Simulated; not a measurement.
# TiB2: one candidate structure, part 2 of 3

Aim: relax TiB2 from this start, random cell with space group P4_2 (No. 77), and see where it ends.

DFT PBE, scalar-relativistic, plane waves, PAW. The steps go on from the part before.

## 3. A loose first relaxation

The input, input.yaml:

```yaml
crystal:
  lattice:
    - [3.1723959277, 0.0, 0.0]
    - [0.0, 3.1723959277, 0.0]
    - [0.0, 0.0, 6.3247580393]
  atoms:
    - { symbol: Ti, position: [0.5, 0.5, 0.25] }
    - { symbol: Ti, position: [0.5, 0.5, 0.75] }
    - { symbol: B, position: [0.7455206739, 0.0, 0.0] }
    - { symbol: B, position: [0.2544793261, 0.0, 0.0] }
    - { symbol: B, position: [0.0, 0.2544793261, 0.5] }
    - { symbol: B, position: [0.0, 0.7455206739, 0.5] }
basis:
  ecutwfc: 420
kpoints:
  mp_grid: { grid: [6, 6, 4] }
hamiltonian:
  xc: pbe
scf:
  occupations: { method: gaussian, width: 0.1 }
  lower_state_search: "off"
output:
  forces: true
  stress: true
  eigenvalues: true
relax:
  adjacent_minimum: "off"
  f_tol: 0.04
  max_steps: 70
  cell: { stress_tol: 0.4 }
```

On the command line:

```bash
> dft run input.yaml --threads 1 --pin off --max-ram 2560MiB --backend cpu --events-out ev --progress --plain --runs-dir out
```

Log:

```text
Warning: RAYON_NUM_THREADS=1 ignored (pool sized by the plan → 1); use --threads N
Engine: dft, aarch64-unknown-linux-gnu
Pseudopotentials: kind: paw
Pseudopotential: Ti, paw, valence charge 12, recommended cutoff 420 eV (normal), Ti.paw
Pseudopotential: B, paw, valence charge 3, recommended cutoff 420 eV (normal), B.paw
Functional definition: PBE
  parameter kappa = 0.804
  parameter beta = 0.06672455060314922
  exchange = pbe_x(kappa = kappa, mu = beta*pi^2/3)
  correlation = pbe_c(beta = beta)
Crystal: 6 atoms, lattice volume = 63.653 Å³
Basis set: ecut = 420 eV, 1229 PW (Γ), exchange–correlation on 48×48×90 points (8 copies of the dense FFT grid, shifted against one another)
Bands: 24, of which v1, the nominal top of the filled ones, is band 18 counted from 1 (17 counted from 0)
Symmetry: 16 space group operations
Space group: P42/mmc (ITA 131), of the structure as read, at distance tolerance 4.0e-5 Å
k-points: 30 of 144
Non-local potential: Ti, projectors of the file, l = 0: 3, l = 1: 2, l = 2: 3, l = 3: 1
Non-local potential: B, projectors of the file, l = 0: 2, l = 1: 2, l = 2: 1
PAW form: soft (Blöchl's): semilocal exchange-correlation on the pseudo side does not see the compensation charge
PAW one-centre angular grid: Ti, 590 points (default); XC on 64 Gauss nodes
PAW one-centre angular grid: B, 110 points (default); XC on 64 Gauss nodes
Initial density: superposition of atomic densities (neutral atoms: chi_scale 0, normalization atom), corrected by the library's trained network
Initial wavefunctions: pseudopotential atomic-orbital guess
Functional: x = pbe(κ = 0.804, μ = 0.2195149727645171), c = pbe(β = 0.06672455060314922)
SCF iter   1: F=—  HF=-5623.672603 eV  |F-HF|=—  |Δ(HF+E_count)|=         —  Δρ=6.49e-3  dr2=2.41e-2  ethr=1.77e-3  ⟨swp⟩=4.9  Hψ=3046  notcnv=0
preconditioner: auto → Kerker (q_TF=auto, 2.481 Å⁻¹)  [metal: Δε(μ)=0.053 eV  Ē_g=5.987 eV  σ=0.100 eV  W_gap=0.28  n_scr=16 (ndim 8)  ℏωp=20.8 eV  f_vac=0.000  D(μ)=3.15/eV (n_scr^D=38)]
SCF iter   2: F=—  HF=-5623.668226 eV  |F-HF|=—  |Δ(HF+E_count)|=   4.38e-3  Δρ=2.75e-3  dr2=3.92e-3  ethr=6.69e-5  ⟨swp⟩=1.5  Hψ=1006  notcnv=0  defer=25
SCF iter   3: F=—  HF=-5623.667989 eV  |F-HF|=—  |Δ(HF+E_count)|=   2.37e-4  Δρ=7.50e-4  dr2=3.01e-4  ethr=1.09e-5  ⟨swp⟩=2.1  Hψ=894  notcnv=0  defer=25
SCF iter   4: F=—  HF=-5623.668028 eV  |F-HF|=—  |Δ(HF+E_count)|=   3.90e-5  Δρ=1.50e-4  dr2=1.51e-5  ethr=8.35e-7  ⟨swp⟩=2.0  Hψ=913  notcnv=0  defer=25
SCF iter   5: F=—  HF=-5623.668022 eV  |F-HF|=—  |Δ(HF+E_count)|=   5.89e-6  Δρ=3.73e-5  dr2=9.93e-7  ethr=4.20e-8  ⟨swp⟩=2.5  Hψ=961  notcnv=0  defer=25
SCF iter   6: F=-5623.668022 eV  HF=-5623.668022 eV  |F-HF|=1.07e-8  |Δ(HF+E_count)|=   6.45e-8  Δρ=9.06e-6  dr2=5.73e-8  ethr=2.78e-10  ⟨swp⟩=7.9  Hψ=2940  notcnv=0
SCF 1 converged in 6 iterations: F = -5623.668022 eV  dr2 = 5.73e-8
relax step   1: F+E_penalty+E_count = -5623.66802201 eV  Δ(F+E_penalty+E_count) = +0.000e0 eV  max|allowed force component| = 7.551e-2 eV/Å  Δτ_max = 0.0000 Å  P = -0.138 GPa  Ω = 63.653 Å³  (6 SCF iters, dr2 threshold 1.00e-7 eV, accepted)
Crystal: 6 atoms, lattice volume = 63.861 Å³
Basis set: ecut = 420 eV, 1237 PW (Γ), exchange–correlation on 48×48×90 points (8 copies of the dense FFT grid, shifted against one another)
Initial density: handed on by an earlier stage of this run
Initial wavefunctions: those handed on with the density
iter 1 solved again at ethr=3.78e-6 eV; its pass at ethr=3.10e-3 eV (dr2=1.36e-3 eV) is discarded
SCF iter   1: F=—  HF=-5623.672920 eV  |F-HF|=—  |Δ(HF+E_count)|=         —  Δρ=1.54e-3  dr2=1.37e-3  ethr=3.78e-6  ⟨swp⟩=2.0  Hψ=3840  notcnv=0
preconditioner: auto → Kerker (q_TF=auto, 2.480 Å⁻¹)  [metal: Δε(μ)=0.019 eV  Ē_g=6.007 eV  σ=0.100 eV  W_gap=0.11  n_scr=16 (ndim 8)  ℏωp=20.8 eV  f_vac=0.000  D(μ)=3.06/eV (n_scr^D=28)]
SCF iter   2: F=—  HF=-5623.672644 eV  |F-HF|=—  |Δ(HF+E_count)|=   2.76e-4  Δρ=8.85e-4  dr2=4.91e-4  ethr=3.78e-6  ⟨swp⟩=1.0  Hψ=720  notcnv=0
SCF iter   3: F=—  HF=-5623.672496 eV  |F-HF|=—  |Δ(HF+E_count)|=   1.48e-4  Δρ=1.15e-4  dr2=1.27e-5  ethr=1.36e-6  ⟨swp⟩=2.0  Hψ=942  notcnv=0
SCF iter   4: F=—  HF=-5623.672493 eV  |F-HF|=—  |Δ(HF+E_count)|=   3.41e-6  Δρ=3.17e-5  dr2=7.23e-7  ethr=3.52e-8  ⟨swp⟩=2.3  Hψ=1000  notcnv=0
iter 5 did not close the SCF: its close was put off for the readings that it lacked (scf_convergence_deferred on its scf_iter line)
SCF iter   5: F=-5623.672493 eV  HF=-5623.672493 eV  |F-HF|=1.66e-8  |Δ(HF+E_count)|=   1.05e-7  Δρ=6.99e-6  dr2=3.07e-8  ethr=2.01e-9  ⟨swp⟩=2.2  Hψ=1030  notcnv=0
SCF iter   6: F=-5623.672493 eV  HF=-5623.672493 eV  |F-HF|=2.12e-9  |Δ(HF+E_count)|=   1.98e-9  Δρ=2.72e-6  dr2=4.22e-9  ethr=8.51e-11  ⟨swp⟩=2.6  Hψ=2418  notcnv=0
the search or the solves at the SCF's close seem to have found levels that the self-consistency loop had missed (the run counts 1). By its estimate they hold under 1e-12 electrons; where the run keeps them, the occupations were computed again with them
SCF 2 converged in 6 iterations: F = -5623.672493 eV  dr2 = 4.22e-9
relax step   2: F+E_penalty+E_count = -5623.67249262 eV  Δ(F+E_penalty+E_count) = -4.471e-3 eV  max|allowed force component| = 6.234e-2 eV/Å  Δτ_max = 0.0005 Å  P = -0.389 GPa  Ω = 63.861 Å³  energy of the carried Pulay correction = -2.021e-4 eV  (6 SCF iters, dr2 threshold 6.00e-7 eV, accepted)
Crystal: 6 atoms, lattice volume = 63.741 Å³
iter 1 solved again at ethr=3.50e-7 eV; its pass at ethr=3.10e-3 eV (dr2=1.26e-4 eV) is discarded
SCF iter   1: F=—  HF=-5623.672957 eV  |F-HF|=—  |Δ(HF+E_count)|=         —  Δρ=3.53e-4  dr2=1.32e-4  ethr=3.50e-7  ⟨swp⟩=2.1  Hψ=3569  notcnv=0
preconditioner: auto → Kerker (q_TF=auto, 2.480 Å⁻¹)  [metal: Δε(μ)=0.059 eV  Ē_g=6.023 eV  σ=0.100 eV  W_gap=0.31  n_scr=16 (ndim 8)  ℏωp=20.8 eV  f_vac=0.000  D(μ)=3.08/eV (n_scr^D=30)]
SCF iter   2: F=—  HF=-5623.672937 eV  |F-HF|=—  |Δ(HF+E_count)|=   1.99e-5  Δρ=1.57e-4  dr2=2.61e-5  ethr=3.50e-7  ⟨swp⟩=2.0  Hψ=822  notcnv=0
SCF iter   3: F=—  HF=-5623.672931 eV  |F-HF|=—  |Δ(HF+E_count)|=   6.17e-6  Δρ=4.26e-5  dr2=1.94e-6  ethr=7.26e-8  ⟨swp⟩=2.2  Hψ=890  notcnv=0
iter 4 did not close the SCF: its close was put off for the readings that it lacked (scf_convergence_deferred on its scf_iter line)
SCF iter   4: F=-5623.672931 eV  HF=-5623.672931 eV  |F-HF|=5.97e-8  |Δ(HF+E_count)|=   5.01e-7  Δρ=1.20e-5  dr2=1.34e-7  ethr=5.39e-9  ⟨swp⟩=2.2  Hψ=951  notcnv=0
iter 5 did not close the SCF: its close was put off for the readings that it lacked (scf_convergence_deferred on its scf_iter line)
SCF iter   5: F=-5623.672931 eV  HF=-5623.672931 eV  |F-HF|=8.29e-10  |Δ(HF+E_count)|=   2.32e-8  Δρ=2.78e-6  dr2=3.60e-9  ethr=3.73e-10  ⟨swp⟩=2.2  Hψ=1010  notcnv=0
SCF iter   6: F=-5623.672931 eV  HF=-5623.672931 eV  |F-HF|=1.64e-11  |Δ(HF+E_count)|=  1.46e-10  Δρ=4.09e-7  dr2=1.14e-10  ethr=9.99e-12  ⟨swp⟩=1.5  Hψ=2159  notcnv=0
SCF 3 converged in 6 iterations: F = -5623.672931 eV  dr2 = 1.14e-10
relax step   3: F+E_penalty+E_count = -5623.67293078 eV  Δ(F+E_penalty+E_count) = -4.382e-4 eV  max|allowed force component| = 2.435e-2 eV/Å  Δτ_max = 0.0005 Å  P = -0.109 GPa  Ω = 63.741 Å³  energy of the carried Pulay correction = -8.537e-5 eV  (6 SCF iters, dr2 threshold 6.00e-7 eV, accepted)
Initial wavefunctions: pseudopotential atomic-orbital guess (no wavefunctions were taken with the density)
iter 1 solved again at ethr=1.09e-8 eV; its pass at ethr=3.10e-3 eV (dr2=3.93e-6 eV) is discarded
SCF iter   1: F=—  HF=-5623.672935 eV  |F-HF|=—  |Δ(HF+E_count)|=         —  Δρ=6.91e-5  dr2=9.04e-8  ethr=1.09e-8  ⟨swp⟩=3.7  Hψ=4973  notcnv=0
preconditioner: auto → Kerker (q_TF=auto, 2.480 Å⁻¹)  [metal: Δε(μ)=0.060 eV  Ē_g=6.019 eV  σ=0.100 eV  W_gap=0.32  n_scr=16 (ndim 8)  ℏωp=20.8 eV  f_vac=0.000  D(μ)=3.06/eV (n_scr^D=28)]
SCF iter   2: F=—  HF=-5623.672944 eV  |F-HF|=—  |Δ(HF+E_count)|=   9.12e-6  Δρ=3.53e-5  dr2=2.51e-8  ethr=2.51e-10  ⟨swp⟩=1.8  Hψ=889  notcnv=0
iter 3 did not close the SCF: its close was put off for the readings that it lacked (scf_convergence_deferred on its scf_iter line)
SCF iter   3: F=-5623.672947 eV  HF=-5623.672947 eV  |F-HF|=2.13e-10  |Δ(HF+E_count)|=   2.79e-6  Δρ=6.62e-7  dr2=9.26e-11  ethr=6.96e-11  ⟨swp⟩=2.0  Hψ=1003  notcnv=0
iter 4 did not close the SCF: its close was put off for the readings that it lacked (scf_convergence_deferred on its scf_iter line)
SCF iter   4: F=-5623.672947 eV  HF=-5623.672947 eV  |F-HF|=7.91e-11  |Δ(HF+E_count)|=  1.78e-10  Δρ=2.68e-7  dr2=8.63e-12  ethr=1.00e-12  ⟨swp⟩=1.3  Hψ=740  notcnv=0
iter 5 did not close the SCF: its close was put off for the readings that it lacked (scf_convergence_deferred on its scf_iter line)
SCF iter   5: F=-5623.672947 eV  HF=-5623.672947 eV  |F-HF|=1.82e-12  |Δ(HF+E_count)|=  8.00e-11  Δρ=2.99e-8  dr2=6.10e-13  ethr=1.00e-12  ⟨swp⟩=1.0  Hψ=720  notcnv=0
iter 6 did not close the SCF: its close was put off for the readings that it lacked (scf_convergence_deferred on its scf_iter line)
SCF iter   6: F=-5623.672947 eV  HF=-5623.672947 eV  |F-HF|=9.09e-13  |Δ(HF+E_count)|=  2.73e-12  Δρ=7.61e-9  dr2=3.53e-14  ethr=1.00e-12  ⟨swp⟩=1.0  Hψ=720  notcnv=0
SCF iter   7: F=-5623.672947 eV  HF=-5623.672947 eV  |F-HF|=9.09e-13  |Δ(HF+E_count)|=  1.82e-12  Δρ=1.79e-9  dr2=2.88e-15  ethr=1.00e-12  ⟨swp⟩=2.0  Hψ=1882  notcnv=0
SCF 4 converged in 7 iterations: F = -5623.672947 eV  dr2 = 2.88e-15
relax step   4: F+E_penalty+E_count = -5623.67294716 eV  Δ(F+E_penalty+E_count) = -1.638e-5 eV  max|allowed force component| = 2.430e-2 eV/Å  Δτ_max = 0.0000 Å  P = -0.107 GPa  Ω = 63.741 Å³  stress off target by 1.14e-1 GPa  SCF on the basis re-selected at this cell (its energy is not comparable with the rows above)  (7 SCF iters)
basis re-selected at this cell: Δ(F+E_penalty+E_count) = -1.638e-5 eV, ΔP = +0.002 GPa vs the last step (what re-selecting the basis moved, of the pressure what is left beyond the Pulay correction that the steps carried, after the strain that the cell walked since its last selection, with what the two solves' SCF thresholds leave and, on support functions, any second-order correction that the steps lacked; it is no measure of the basis error at this ecutwfc). This SCF's stress stands 1.14e-1 GPa from its target on what of the cell is left free (relax.cell.stress_tol is 4.00e-1 GPa) and its largest allowed force component is 2.43e-2 eV/Å (relax.f_tol is 4.00e-2 eV/Å): within both
SCF converged after 7 iterations
Free energy (F): -5623.672947 eV
Harris-Foulkes:  -5623.672947 eV  (|F-HF|=9.09e-13)
Internal energy: -5623.657625 eV  (E = F + TS)
E sigma→0 (E₀):  -5623.665286 eV
Entropy (-TS):   -0.015322 eV (-2.554 meV/atom)
Fermi energy:    11.277731 eV
--- Per-component energies (eV) ---
  E_band       = -305.918597
  E_kinetic    = 739.770372
  E_local      = -1928.038832  (includes V_loc(G=0)·N_el)
  E_nonlocal   = 63.093675
  E_hartree    = 783.995912
  E_xc         = -323.809617
  E_vxc        = -396.861809  (∫ρ·V_xc dr)
  E_paw        = -2409.474059  (= ΣΔE_a)
  E_vpaw       = -351.874022  (= ΣTr[D̂ρ^β])
  E_aug_tail   = 0.000196  (compensation charges beyond the density's cutoff)
  E_ewald      = -2549.195271
  E_smearing   = -0.015322  (= −TS)
  E_closure    = 0.000000  (closes the sum)
  Σ components = -5623.672947   (vs F -5623.672947, Δ=0.00e0)
--- Forces (eV/Å), atoms counted from 1 ---
  atom   1  Ti     0.00000000     0.00000000    -0.00000000
  atom   2  Ti     0.00000000     0.00000000     0.00000000
  atom   3  B      0.02429973    -0.00000000     0.00000000
  atom   4  B     -0.02429973     0.00000000     0.00000000
  atom   5  B     -0.00000000    -0.02429973     0.00000000
  atom   6  B      0.00000000     0.02429973     0.00000000
  max |Σ_I F_I| component: 1.39e-17 eV/Å
--- Stress (GPa, compression-positive) ---
       -0.114145       0.000000       0.000000
        0.000000      -0.114145       0.000000
        0.000000       0.000000      -0.092297
  P = ⅓ Tr σ = -0.1069 GPa (-1.069 kbar)
--- Band table (eV; the first three rows and the last of 30) ---
  k-point 0: bands = ["-45.5675", "-45.5528", "-21.8657", "-21.7980", "-21.7980", "-21.7802", "-21.7802", "-21.6854", "-0.3511", "1.4495", "5.0969", "6.8410", "7.1236", "8.9735", "9.1544", "9.1544", "10.8118", "11.8583", "12.3891", "12.9787", "12.9787", "13.0088", "13.4321", "13.4358"]
  k-point 1: bands = ["-45.5653", "-45.5549", "-21.8396", "-21.7955", "-21.7955", "-21.7827", "-21.7827", "-21.7122", "-0.1611", "1.0586", "5.6251", "6.9493", "7.0259", "8.7092", "9.2091", "9.2091", "10.5544", "11.5083", "12.3318", "12.3318", "12.7714", "13.0660", "13.3648", "13.6847"]
  k-point 2: bands = ["-45.5601", "-45.5601", "-21.7911", "-21.7911", "-21.7872", "-21.7872", "-21.7762", "-21.7762", "0.3651", "0.3651", "6.4671", "6.4671", "7.7416", "7.7416", "9.2690", "9.2690", "10.8496", "10.8496", "11.9967", "11.9967", "13.2104", "13.2104", "13.3281", "13.3281"]
  k-point 29: bands = ["-45.5295", "-45.5295", "-21.9431", "-21.9431", "-21.9392", "-21.9392", "-21.7301", "-21.7301", "3.2725", "3.2725", "4.1816", "4.1816", "8.4661", "8.4661", "8.7706", "8.7706", "10.1766", "10.1766", "10.2272", "10.2272", "13.4677", "13.4677", "14.0432", "14.0432"]
--- Relaxed structure (3 steps of the walk, 3 accepted, 1 SCFs on fresh bases) ---
  F+E_penalty+E_count = -5623.67294716 eV   max|allowed force component| = 2.430e-2 eV/Å   (the final SCF, on the basis selected at the relaxed cell)
  cell:  # Å, volume = 63.7406 Å³
    - [3.1611400874988123, -7.651119397692223e-35, 0.0]
    - [-7.651119397692223e-35, 3.1611400874988123, 0.0]
    - [0.0, 0.0, 6.3786487842013875]
  atoms:
    - { symbol: Ti, position: [0.5, 0.5, 0.25] }
    - { symbol: Ti, position: [0.5, 0.5, 0.75] }
    - { symbol: B, position: [0.7458414843411787, -8.54403262703366e-21, 1.5225325082952823e-35] }
    - { symbol: B, position: [0.2541585156588213, -8.54403262703369e-21, 1.5225325082952823e-35] }
    - { symbol: B, position: [4.0788861506429876e-35, 0.2541585156588213, 0.5] }
    - { symbol: B, position: [4.0788861506429876e-35, 0.7458414843411787, 0.5] }
```

Run time: 13 s. Hardware: 1 thread of Arm Neoverse V1, shared host; peak memory 0.35 GiB.

Relaxation path:

```
step  E - E(step 1) (eV/cell)  largest force component (eV/Å)  pressure (GPa)  volume (Å³)
   1                   0.0000                          0.0755           -0.14        63.65
   2                  -0.0045                          0.0623           -0.39        63.86
   3                  -0.0049                          0.0244           -0.11        63.74
   4                  -0.0049                          0.0243           -0.11        63.74
```

Step 1 is the start. Step 4 repeats the geometry before it on a plane-wave basis chosen anew for that cell, so its energy need not be comparable with the rows above.

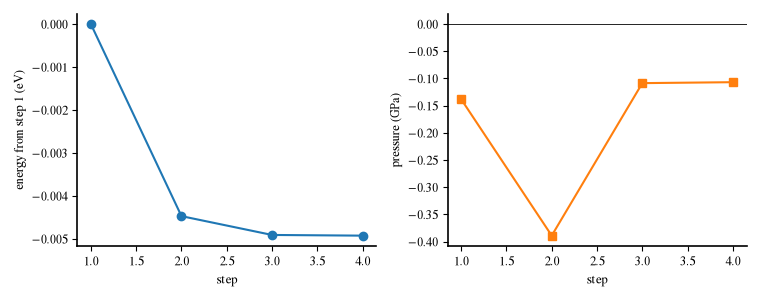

Energy and pressure along the relaxation.

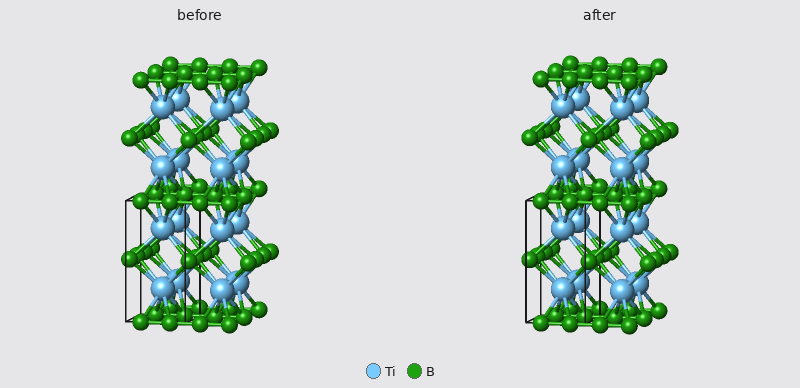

The structure before (left) and after (right) the relaxation, drawn at the same scale. The change is too small to see at this scale.

|  | before | after | change |
| --- | --- | --- | --- |
| a (Å) | 3.172 | 3.161 | -0.4 % |
| b (Å) | 3.172 | 3.161 | -0.4 % |
| c (Å) | 6.325 | 6.379 | +0.9 % |
| volume (Å³/atom) | 10.61 | 10.62 | +0.1 % |
| shortest distance (Å) | 1.558 | 1.554 | -0.2 % |
| space group (0.01 Å) | P4_2/mmc | P4_2/mmc | same |

Forces and stress were held to the start's 16 operations: a distortion of lower symmetry was not tested.

[end of part 2 of 3]
